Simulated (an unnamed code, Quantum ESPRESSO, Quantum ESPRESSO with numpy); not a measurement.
# Quantum ESPRESSO and the unnamed code on the carriers of KCuCl2 (invented, CuAu-ordered zincblende type), part 3 of 4

Aim: do two plane-wave programs agree on the gap, masses and deformation potentials of KCuCl2 (invented, CuAu-ordered zincblende type)?

Quantum ESPRESSO 7.5 and the unnamed code; DFT PBEsol, scalar-relativistic, plane waves, GBRV ultrasoft pseudopotentials (the session's first sound run).

So far. Step 2 (Ground state, Quantum ESPRESSO): At this level the gap is 1.33 eV on the k-mesh of the self-consistent run, which can miss the band edges.

**4. Effective masses, Quantum ESPRESSO**

The curvature is taken from levels at small steps around each extremum, in 13 directions and at two step lengths.

bands.in reads:

```
&control
  verbosity = 'high'
   calculation = 'bands'
   prefix = 'x'
   outdir = './tmp'
   pseudo_dir = './pseudo'
/
&system
  nbnd = 31
   ibrav = 0
   nat = 4
   ntyp = 3
   ecutwfc = 45.0
   ecutrho = 270.0
   occupations = 'fixed'
/
&electrons
  diago_full_acc = .true.
  diago_thr_init = 1.0d-9
   conv_thr = 1.0d-12
   mixing_beta = 0.7
   electron_maxstep = 100
/
ATOMIC_SPECIES
 K      39.0983  K.upf
 Cu     63.5460  Cu.upf
 Cl     35.4500  Cl.upf
CELL_PARAMETERS angstrom
     4.175127744    0.000000000    0.000000000
     0.000000000    4.175127744    0.000000000
     0.000000000    0.000000000    6.209476945
ATOMIC_POSITIONS crystal
 K      0.000000000   0.000000000   0.000000000
 Cu     0.500000000   0.500000000   0.500000000
 Cl     0.000000000   0.500000000   0.331610212
 Cl     0.500000000   0.000000000   0.668389788
K_POINTS crystal
 159
   0.000000000  0.000000000  0.000000000 1
   0.005315938  0.000000000  0.000000000 1
   0.000000000  0.005315938  0.000000000 1
   0.000000000  0.000000000  0.007906152 1
   0.003758936  0.003758936  0.000000000 1
   0.003758936 -0.003758936  0.000000000 1
   0.003758936  0.000000000  0.005590493 1
   0.003758936  0.000000000 -0.005590493 1
      [... 151 more points cut here ...]
```

On the command line:

```bash
$ OMP_NUM_THREADS=1 mpirun -n 4 pw.x -nk 4 -in bands.in > bands.out
```

Numbers of over 12 decimals in the logs are rounded to 6 here.

Output:

```text
[banner, memory and clock lines left out]
Program PWSCF v.7.5

     Atomic positions and unit cell read from directory:
     ./tmp/x.save/

     Message from routine setup:
     using ibrav=0 with symmetry is DISCOURAGED, use correct ibrav instead

     G-vector sticks info

     bravais-lattice index     =            0
     lattice parameter (alat)  =       7.8898  a.u.
     unit-cell volume          =     730.4511 (a.u.)^3
     number of atoms/cell      =            4
     number of atomic types    =            3
     number of electrons       =        42.00
     number of Kohn-Sham states=           31
     kinetic-energy cutoff     =      45.0000  Ry
     charge density cutoff     =     270.0000  Ry
     Exchange-correlation= SLA  PW   PSX  PSC
                           (   1   4  10   8   0   0   0)

     celldm(1)=   7.889848  celldm(2)=   0.000000  celldm(3)=   0.000000
     celldm(4)=   0.000000  celldm(5)=   0.000000  celldm(6)=   0.000000

     crystal axes: (cart. coord. in units of alat)
               a(1) = (   1.000000   0.000000   0.000000 )
               a(2) = (   0.000000   1.000000   0.000000 )
               a(3) = (   0.000000   0.000000   1.487254 )

     reciprocal axes: (cart. coord. in units 2 pi/alat)
               b(1) = (  1.000000  0.000000  0.000000 )
               b(2) = (  0.000000  1.000000  0.000000 )
               b(3) = (  0.000000  0.000000  0.672380 )

     PseudoPot. # 1 for K  read from file:
     ./pseudo/K.upf
     Pseudo is Ultrasoft + core correction, Zval =  9.0
     Using radial grid of  841 points,  6 beta functions with:
                l(1) =   0
                l(2) =   0
                l(3) =   1
                l(4) =   1
                l(5) =   2
                l(6) =   2
     Q(r) pseudized with  6 coefficients,  rinner =    1.500   1.500   1.500
                                                       1.500   1.500

     PseudoPot. # 2 for Cu read from file:
     ./pseudo/Cu.upf
     Pseudo is Ultrasoft + core correction, Zval = 19.0
     Using radial grid of  867 points,  6 beta functions with:
                l(1) =   0
                l(2) =   0
                l(3) =   1
                l(4) =   1
                l(5) =   2
                l(6) =   2
     Q(r) pseudized with  8 coefficients,  rinner =    1.150   1.150   1.150
                                                       1.150   1.150

     PseudoPot. # 3 for Cl read from file:
     ./pseudo/Cl.upf
     Pseudo is Ultrasoft + core correction, Zval =  7.0
     Using radial grid of  909 points,  6 beta functions with:
                l(1) =   0
                l(2) =   0
                l(3) =   1
                l(4) =   1
                l(5) =   2
                l(6) =   2
     Q(r) pseudized with  8 coefficients,  rinner =    1.300   1.300   1.300
                                                       1.300   1.300

     atomic species   valence    mass     pseudopotential
     K                 9.00    39.09830     K ( 1.00)
     Cu               19.00    63.54600     Cu( 1.00)
     Cl                7.00    35.45000     Cl( 1.00)

      8 Sym. Ops. (no inversion) found

   Cartesian axes

     site n.     atom                  positions (alat units)
         1        K      tau(   1) = (   0.0000000   0.0000000   0.0000000  )
         2        Cu     tau(   2) = (   0.5000000   0.5000000   0.7436272  )
         3        Cl     tau(   3) = (   0.0000000   0.5000000   0.4931887  )
         4        Cl     tau(   4) = (   0.5000000   0.0000000   0.9940656  )

   Crystallographic axes

     site n.     atom                  positions (cryst. coord.)
         1        K      tau(   1) = (  0.0000000  0.0000000  0.0000000  )
         2        Cu     tau(   2) = (  0.5000000  0.5000000  0.5000000  )
         3        Cl     tau(   3) = (  0.0000000  0.5000000  0.3316102  )
         4        Cl     tau(   4) = (  0.5000000  0.0000000  0.6683898  )

     number of k points=   159
                       cart. coord. in units 2pi/alat
        k(    1) = (   0.0000000   0.0000000   0.0000000), wk =   0.0125786
        k(    2) = (   0.0053159   0.0000000   0.0000000), wk =   0.0125786
        k(    3) = (   0.0000000   0.0053159   0.0000000), wk =   0.0125786
        k(    4) = (   0.0000000   0.0000000   0.0053159), wk =   0.0125786
        k(    5) = (   0.0037589   0.0037589   0.0000000), wk =   0.0125786
        k(    6) = (   0.0037589  -0.0037589   0.0000000), wk =   0.0125786
        [...]

                       cryst. coord.
        k(    1) = (   0.0000000   0.0000000   0.0000000), wk =   0.0125786
        k(    2) = (   0.0053159   0.0000000   0.0000000), wk =   0.0125786
        k(    3) = (   0.0000000   0.0053159   0.0000000), wk =   0.0125786
        k(    4) = (   0.0000000   0.0000000   0.0079062), wk =   0.0125786
        k(    5) = (   0.0037589   0.0037589   0.0000000), wk =   0.0125786
        k(    6) = (   0.0037589  -0.0037589   0.0000000), wk =   0.0125786
        [...]

     Dense  grid:    54741 G-vectors     FFT dimensions: (  45,  45,  64)

     Smooth grid:    29775 G-vectors     FFT dimensions: (  36,  36,  54)

     The potential is recalculated from file :
     ./tmp/x.save/charge-density

     negative rho (up, down):  2.892E-02 0.000E+00
     Starting wfcs are   29 randomized atomic wfcs +    2 random wfcs

     Band Structure Calculation
     Davidson diagonalization with overlap

     Computing kpt #:     1  of    40 on this pool

     Computing kpt #:     2  of    40 on this pool

     Computing kpt #:     3  of    40 on this pool

     Computing kpt #:     4  of    40 on this pool

     Computing kpt #:     5  of    40 on this pool

     Computing kpt #:     6  of    40 on this pool

     Computing kpt #:     7  of    40 on this pool

     Computing kpt #:     8  of    40 on this pool

     Computing kpt #:     9  of    40 on this pool

     Computing kpt #:    10  of    40 on this pool

     Computing kpt #:    11  of    40 on this pool

     Computing kpt #:    12  of    40 on this pool

     Computing kpt #:    13  of    40 on this pool

     Computing kpt #:    14  of    40 on this pool

     Computing kpt #:    15  of    40 on this pool

     Computing kpt #:    16  of    40 on this pool

[...]
Computing kpt #:    33  of    40 on this pool

     Computing kpt #:    34  of    40 on this pool

     Computing kpt #:    35  of    40 on this pool

     Computing kpt #:    36  of    40 on this pool

     Computing kpt #:    37  of    40 on this pool

     Computing kpt #:    38  of    40 on this pool

     Computing kpt #:    39  of    40 on this pool

     Computing kpt #:    40  of    40 on this pool

     ethr =  1.00E-09,  avg # of iterations = 71.4

     End of band structure calculation

          k = 0.0000 0.0000 0.0000 (  3725 PWs)   bands (ev):

  -106.0167 -63.6669 -63.5842 -63.5842 -25.6534 -11.3377 -11.0408  -9.2340
    -9.2340  -8.9591  -0.2628  -0.1358  -0.1358   0.5052   1.1394   1.1394
     3.2580   3.4501   4.1949   4.1949   4.2859   5.6541   7.5904   9.3590
     9.6087  11.5281  11.9811  11.9811  12.2995  12.7354  12.7354

          k = 0.0053 0.0000 0.0000 (  3725 PWs)   bands (ev):

  -106.0167 -63.6669 -63.5842 -63.5842 -25.6534 -11.3376 -11.0408  -9.2340
    -9.2340  -8.9591  -0.2633  -0.1358  -0.1355   0.5052   1.1392   1.1394
     3.2581   3.4501   4.1941   4.1948   4.2863   5.6548   7.5908   9.3594
     9.6086  11.5278  11.9807  11.9810  12.2990  12.7354  12.7356

          k = 0.0000 0.0053 0.0000 (  3725 PWs)   bands (ev):

  -106.0167 -63.6669 -63.5842 -63.5842 -25.6534 -11.3376 -11.0408  -9.2340
    -9.2340  -8.9591  -0.2633  -0.1358  -0.1355   0.5052   1.1392   1.1394
     3.2581   3.4501   4.1941   4.1948   4.2863   5.6548   7.5908   9.3594
     9.6086  11.5278  11.9807  11.9810  12.2990  12.7354  12.7356

          k = 0.0000 0.0000 0.0053 (  3725 PWs)   bands (ev):

  -106.0167 -63.6669 -63.5842 -63.5842 -25.6534 -11.3378 -11.0406  -9.2340
    -9.2340  -8.9591  -0.2627  -0.1358  -0.1358   0.5051   1.1394   1.1394
     3.2580   3.4501   4.1949   4.1949   4.2858   5.6547   7.5906   9.3593
     9.6080  11.5277  11.9809  11.9809  12.2995  12.7356  12.7356

     [... levels at further points cut ...]
          k = 0.1554 0.0940-0.3669 (  3723 PWs)   bands (ev):

  -106.0167 -63.6669 -63.5843 -63.5842 -25.6509 -11.4155 -10.8908  -9.2476
    -9.2285  -9.0134  -0.5308  -0.1958   0.0633   0.2759   1.0484   1.2042
     3.3333   3.4034   3.8765   4.0886   4.3364   7.2778   7.6862   9.4231
     9.9133  10.9186  11.2103  11.5665  11.9673  12.1842  13.0195

     XML data file, pseudopotentials, collected wavefunctions
```

This step gave:

* gap: 1.308 eV
* least direct gap at the extrema: 1.368 eV

Principal masses from central differences at 0.008 and 0.03 1/Å; none where several bands meet, where no mass tensor could be fitted or where the gap at the point is too small for a parabola; 0.04 and 0.08 1/Å away from Γ, extrapolated to zero step, since the plane-wave count jumps with k. Band extrema:

```csv
band,point,k1,k2,k3,valleys in the zone,degeneracy,E - E_VBM (eV),direct gap there (eV),m1 (m_e),m2 (m_e),m3 (m_e),DOS mass of one valley (m_e),conductivity mass (m_e),non-parabolicity (1/eV)
conduction,Γ,0,0,0,1,1,1.308,1.368,0.39,0.39,0.439,0.406,0.405,-
valence,Γ-M 0.20,0.1018,0.1018,0,4,1,0,1.719,2,2.98,13.6,4.33,3.3,-
valence,"(0.12,0.12,-0.5)",0.1247,0.1247,-0.5,4,1,-0.0065,3.091,1.63,5.04,54.2,7.64,3.62,-
```

Cartesian directions of the cell. Directional masses, by row:

```csv
band,point,branch from the edge,offset from the edge (eV),m along 100 (m_e),m along 010 (m_e),m along 001 (m_e),m along 110 (m_e),m along 101 (m_e),m along 011 (m_e),m along 111 (m_e)
conduction,Γ,1,0,0.39,0.39,0.439,0.39,0.413,0.413,0.405
valence,Γ-M 0.20,1,0,2.39,2.39,13.5,2,4.08,4.08,2.78
valence,"(0.12,0.12,-0.5)",1,0,2.48,2.48,52.2,1.63,4.73,4.73,2.4
```

The refined gap is 1.308 eV, 25 meV under the value on the ground-state mesh, which misses an extremum.

**5. Transport from the interpolated bands, Quantum ESPRESSO**

The bands are interpolated by star functions and summed on a fine mesh. With rigid bands and one relaxation time τ, the Seebeck coefficient is free of τ and the conductivities scale with it.

This step: DFT PBEsol, scalar-relativistic, plane waves, GBRV ultrasoft pseudopotentials (Quantum ESPRESSO with numpy post-processing).

This step gave:

```yaml
hole_density_of_states_mass_at_300_k: 17.2 m_e, all valleys
electron_density_of_states_mass_at_300_k: 0.411 m_e, all valleys; rough where light
gap_used: 1.308 eV
```

Mean of the diagonal. Table of Seebeck coefficient by n-type doping:

```csv
n-type doping (cm^-3),300 K (μV/K),600 K (μV/K),900 K (μV/K)
1.0e17,-576,-669,-647
1.0e18,-379,-471,-524
3.0e18,-287,-377,-431
1.0e19,-191,-276,-330
3.0e19,-116,-190,-240
1.0e20,-58.9,-110,-150
3.0e20,-30.1,-59.3,-86.4
1.0e21,-14.4,-28.9,-43.4
```

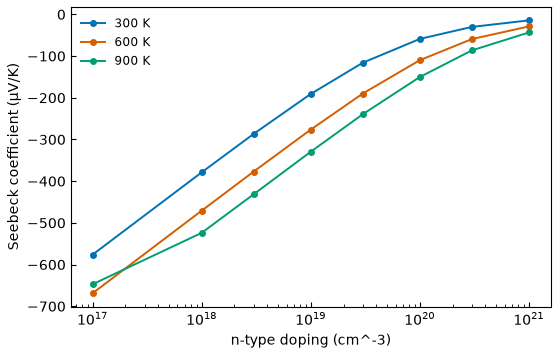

Seebeck coefficient against n-type doping.

Mean of the diagonal. Table of Seebeck coefficient by p-type doping:

```csv
p-type doping (cm^-3),300 K (μV/K),600 K (μV/K),900 K (μV/K)
1.0e17,991,1017,-553
1.0e18,792,850,244
3.0e18,698,755,532
1.0e19,594,652,651
3.0e19,499,557,589
1.0e20,395,453,489
3.0e20,301,358,395
1.0e21,197,255,291
```

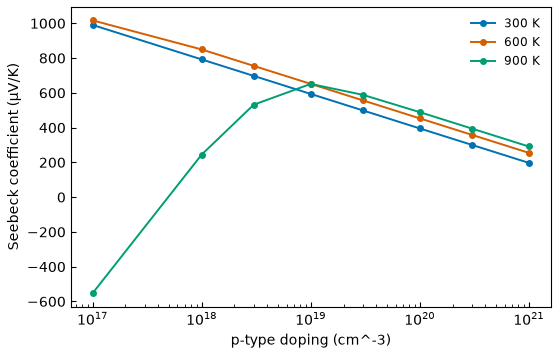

Seebeck coefficient against p-type doping.

Settings: bands on 14×14×10 points, 1390 star functions (5 a point), sums on 81×81×55; no shift of the gap.

**6. Deformation potentials, Quantum ESPRESSO**

Levels of different cells share no zero. Differences between bands need none; single edges are taken against the potential at the nuclei and a deep semicore band.

This step gave:

```
modulus for uniform scaling (Voigt)     : 29.5 GPa
conduction volume potential             : -3.51 eV, from the deepest semicore band
valence volume potential                : -1.696 eV, from the deepest semicore band
longitudinal constants                  : 41.9, 41.9, 37.6 GPa, along x, y and z of the run's Cartesian frame, ions relaxed
effective acoustic potentials           : 3.75, 1.88 eV, electrons and holes, as the scattering model takes them: the volume part, with a shear part where a uniaxial potential or b and d were obtained; below cubic symmetry the r.m.s. over the strain directions that were run, each counted once
bulk modulus                            : 28.9 GPa
volume deformation potential of the gap : -1.814 eV, dE_gap/dlnV
pressure coefficient of the gap         : 59.9 meV/GPa
```

Central differences at +-0.01; hydro per unit volume strain; mean over a degenerate set; potential at the nuclei: smooth potential under a Gaussian of 0.2 Å, mean over atoms; neither reference gives absolute potentials. Deformation, by row:

```csv
strain,band,point,kx (Å⁻¹),ky (Å⁻¹),kz (Å⁻¹),"dE/d(strain), from the electrostatic potential at the nuclei (eV)",the same from the deepest semicore band (eV),lowest branch less the mean (eV),highest branch less the mean (eV)
hydro,conduction,Γ,0,0,0,-1.921,-3.51,-,-
hydro,valence,Γ-M 0.20,-0.153,-0.153,0,-0.107,-1.696,-,-
xx,conduction,Γ,0,0,0,-2.105,-3.046,-,-
xx,valence,Γ-M 0.20,-0.153,-0.153,0,-0.365,-1.306,-,-
zz,conduction,Γ,0,0,0,-1.476,-4.342,-,-
zz,valence,Γ-M 0.20,-0.153,-0.153,0,0.552,-2.314,-,-
```

One per cent more volume, by uniform scaling, moves the gap of 1.31 eV by -18 meV.

**7. Bands over the whole zone, the unnamed code**

This step: DFT PBEsol, scalar-relativistic, plane waves, PAW; PAW set soft_1 (unnamed code).

input.yaml reads:

```yaml
crystal:
  lattice:
    - [4.175127744, 0.0, 0.0]
    - [0.0, 4.175127744, 0.0]
    - [0.0, 0.0, 6.209476945]
  atoms:
    - { symbol: K, position: [0.0, 0.0, 0.0] }
    - { symbol: Cu, position: [0.5, 0.5, 0.5] }
    - { symbol: Cl, position: [0.0, 0.5, 0.3320197108] }
    - { symbol: Cl, position: [0.5, 0.0, 0.6679802892] }
kpoints:
  mp_grid: { grid: [6, 6, 4] }
  band_path:
    path:
      - [[0.0, 0.0, 0.0], [0.0, 0.5, 0.0], [0.5, 0.5, 0.0], [0.0, 0.0, 0.0], [0.0, 0.0, 0.5], [0.0, 0.5, 0.5], [0.5, 0.5, 0.5], [0.0, 0.0, 0.5]]
      - [[0.0, 0.5, 0.0], [0.0, 0.5, 0.5]]
      - [[0.5, 0.5, 0.0], [0.5, 0.5, 0.5]]
    npoints: 8
hamiltonian:
  xc: pbesol
  pseudopotentials: { kind: paw, paw: { folder: soft_1 }, xc_functional: pbe }
scf:
  occupations: { method: gaussian, width: 0.01 }
  n_extra_bands: 10
output:
  eigenvalues: true
  boltztrap: { nscf_kmesh: [14, 14, 10] }
checkpoint:
  read: start.run
  write: ck
  compress: false
  write_wavefunctions: false
  write_every: 100000
```

On the command line:

```bash
$ dft run input.yaml --threads 4 --pin off --max-ram 9216MiB --backend cpu --events-out ev --progress --plain --runs-dir out
```

Output:

```text
Warning: checkpoint.read: basis.xc_grid differs: saved 2, current 1 (points along each axis for each point of the dense box; where the key is left out runs that use forces, runs that use the stress, dielectric runs by a finite field, finite-displacement phonons, runs of phonons.displacement_patterns under a GGA or a meta-GGA, phonons by method: dfpt, dielectric runs by the response, runs on support functions, runs on [...]
[...]
--- Band table (eV; the first three rows and the last of 30) ---
  k-point 0: bands = [... 17 lower, 3.4303, 4.1789, 4.1789, 4.2824, 5.6444, 7.5810, 9.3433, 9.5918, ... 6 higher]
  k-point 1: bands = [... 17 lower, 3.4166, 4.1908, 4.1908, 4.2171, 6.1328, 7.7149, 9.1383, 9.6264, ... 6 higher]
  k-point 2: bands = [... 17 lower, 3.4046, 4.1738, 4.2029, 4.2029, 7.0418, 7.2807, 9.0484, 9.8878, ... 6 higher]
  k-point 29: bands = [... 17 lower, 3.1885, 3.1885, 3.7211, 3.8531, 8.7815, 8.8717, 8.8717, 10.6088, ... 6 higher]
[key lines of the parts left out:]
SCF converged after 3 iterations
Free energy (F): -10230.644729 eV
Fermi energy:    4.980910 eV
```

Elapsed: 16 s, on 4 threads; peak memory 0.6 GiB.

Numbers from this step:

```
free energy                         : -10230.6447 eV
energy per atom                     : -2557.6612 eV
volume per atom                     : 27.06 Å³/atom
gap on the ground-state mesh        : 1.327 eV
direct gap on the ground-state mesh : 1.362 eV
```

The electronic bands at the labelled points (eV, zero at the Fermi level of the run; v1 is the highest filled band, c1 the lowest empty one):

```csv
point,v4,v3,v2,v1,c1,c2,c3,c4
Γ,-1.55,-0.80,-0.80,-0.70,0.66,2.60,4.36,4.61
X,-1.56,-1.35,-1.05,-0.74,2.87,3.66,3.83,5.58
M,-1.79,-1.79,-1.18,-1.15,3.33,3.70,3.70,6.00
Γ,-1.55,-0.80,-0.80,-0.70,0.66,2.60,4.36,4.61
Z,-1.58,-0.81,-0.78,-0.78,2.06,2.30,4.07,4.91
R,-1.56,-1.34,-1.03,-0.72,2.30,4.27,4.57,5.18
A,-1.79,-1.79,-1.26,-1.13,3.80,3.89,3.89,5.63
Z,-1.58,-0.81,-0.78,-0.78,2.06,2.30,4.07,4.91
jump to X,-1.56,-1.35,-1.05,-0.74,2.87,3.66,3.83,5.58
R,-1.56,-1.34,-1.03,-0.72,2.30,4.27,4.57,5.18
jump to M,-1.79,-1.79,-1.18,-1.15,3.33,3.70,3.70,6.00
A,-1.79,-1.79,-1.26,-1.13,3.80,3.89,3.89,5.63
```

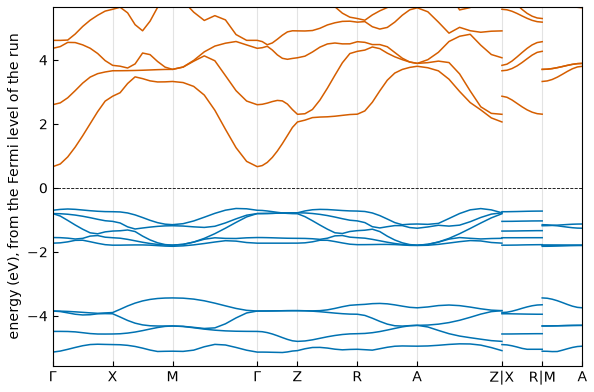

Electronic bands along the path; lines of filled and empty bands in two colours.

The path shows an indirect gap of 1.31 eV (valence top between M and Γ, conduction bottom at Γ). The least direct gap is 1.36 eV.

[end of part 3 of 4]

[Launcher and loader lines and one remark on files are left out of these logs.]

[Logs are printed without paths, hosts, clocks, repeated set-up lines and the standing remarks that a program may print on its own settings, such as how far it seeks lower states.]

[Hosts, paths, dates, database ids (printed as entryN), source tags and the programs' standing remarks are cut or masked in the printed files.]
